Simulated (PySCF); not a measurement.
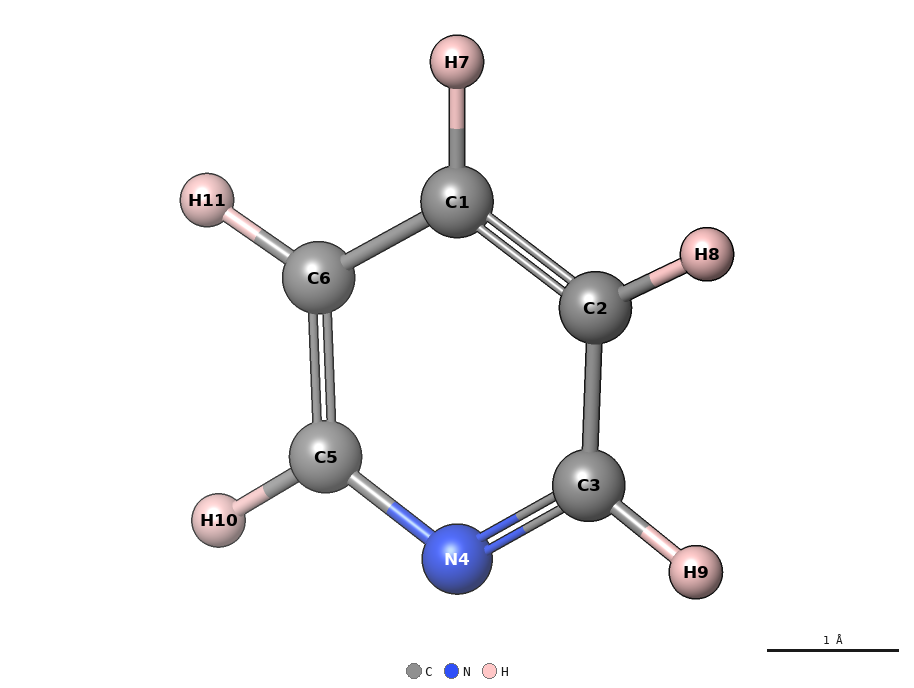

Orthographic view. Atoms fade into the background with distance from the viewer. Computed geometry: PBE0-D3(BJ)/def2-SVP optimisation. No frequency run is at hand to confirm it as a minimum.

Write a Z-matrix (Å, degrees) in the order of the atom numbers, with these reference atoms: 2 to 1; 3 to 2, 1; 4 to 3, 2, 1; 5 to 4, 3, 2; 6 to 1, 2, 3; 7 to 1, 2, 3; 8 to 2, 1, 7; 9 to 3, 4, 5; 10 to 5, 4, 3; 11 to 6, 1, 7.

```
C  
C    1   1.393
C    2   1.395   1   118.4
N    3   1.331   2   123.5   1     0.1
C    4   1.331   3   117.7   2    -0.1
C    1   1.393   2   118.5   3     0.0
H    1   1.093   2   120.7   3   180.0
H    2   1.092   1   121.3   7     0.0
H    3   1.096   4   116.4   5  -179.9
H    5   1.096   4   116.4   3  -179.9
H    6   1.092   1   121.3   7     0.0
```

Cost: the PBE0-D3(BJ)/def2-SVP geometry optimisation behind this (11 atoms in its input) needed 26 s on one thread (processor not recorded).
